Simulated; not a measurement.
# Redistribution: C2H5F + SiH3(CF3) → C2H8Si + CF4

Species: C2H5F `CCF`, singlet; SiH3(CF3), singlet; C2H8Si `CC[SiH3]`, singlet; CF4 (tetrafluoromethane) `FC(F)(F)F`, singlet. The partners trade F for SiH3; both sit on C, so the bond types are kept.

Shapes, held fixed at every level: PBE0-D4/def2-TZVP. Programs: an electronic-structure code. The zero-point and thermal change to 298 K, harmonic and unscaled (PBE0-D4/def2-TZVP), is -0.7 kJ/mol.

```tsv
level	kind	ΔH(298 K) (kJ/mol)	less CCSD(T)/CBS estimate
HF/def2-TZVPP	Hartree–Fock	-75.2	-7.9
PBE-D4/def2-TZVPP	GGA	-62.0	+5.3
PBE0-D4/def2-TZVPP	global hybrid	-74.0	-6.7
wB97M-V/def2-TZVPP	range-separated hybrid	-69.3	-2.0
MP2/def2-TZVPP	perturbation theory	-80.4	-13.1
CCSD(T)/def2-SVP	coupled cluster or CI	-94.1	-26.8
CCSD/def2-SVP	coupled cluster or CI	-93.1	-25.8
CCSD(T)/CBS estimate	coupled cluster or CI	-67.3	0.0
```

The highest level, CCSD(T)/CBS estimate, gives ΔH(298 K) = -67.3 kJ/mol; the levels span -94.1 to -62.0. The column of differences is taken from that level and isn't an error. No measured value is set beside it here. The CBS estimate extrapolates MP2 from def2-TZVPP and def2-QZVPP and adds CCSD(T) − MP2 in the triple-zeta set, cores frozen.

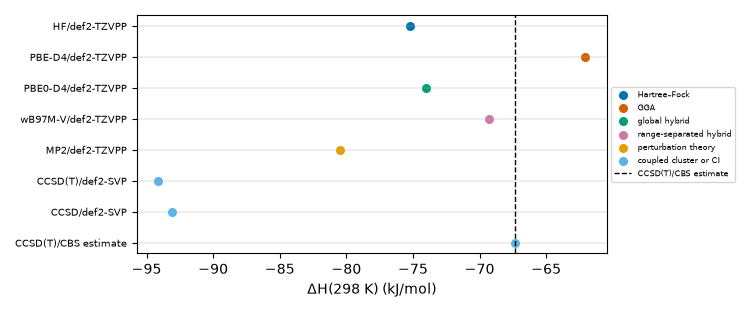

The values of the table, level by level.

Time and hardware: 24 of the runs behind this (inputs of 5 to 11 atoms) took 0.85 s to 1.7 min of wall time each (median 4.6 s), on 2 to 4 threads of Arm Neoverse V2 (where recorded). Some hosts were shared, so the times are rough. The program was a development build.
